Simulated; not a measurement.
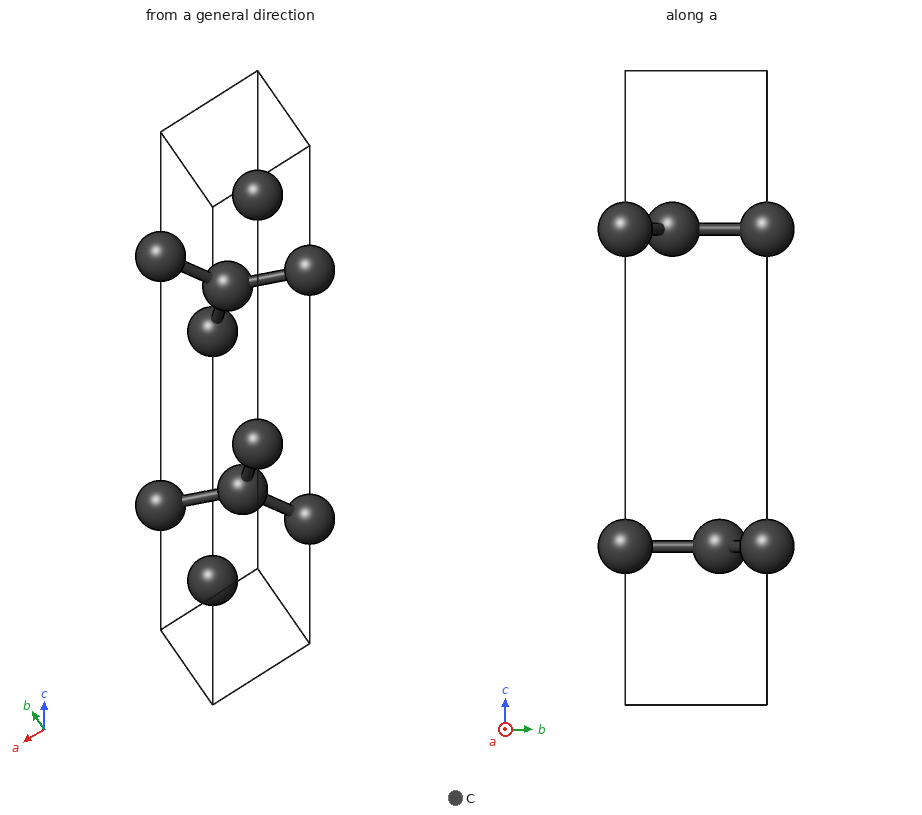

Shown here is a ball-and-stick view of the crystal, taken from a general direction and along the a axis. Lines trace the edges of the conventional unit cell.

The cell is given by a = 2.47 Å, b = 2.47 Å, c = 9.56 Å, α = 90.00°, β = 90.00°, γ = 120.00°.

A stick is drawn for C–C up to 1.76 Å (cut-off distances).

Q: How many atoms does the cell contain?

A: 4 (carbon), counting shared atoms by their share.

Q: Determine the space group.

A: P6_3/mmc (No. 194), with C on 2b and C on 2c.

Q: Name the structure type.

A: Graphite type.

Q: What kind of network do the bonds form?

A: The contacts within bonding distance build C layers parallel to (001).

Source of the structure: a structure type known for this element. It was relaxed at fixed volume with DFT PBE, spin-orbit coupling, plane waves, PAW.

Time and hardware: a run of the PBE fixed-volume relaxation with spin-orbit coupling behind this (4 atoms in its input) took 16 s (wall time) on 4 threads (processor not recorded). The program was a development build.
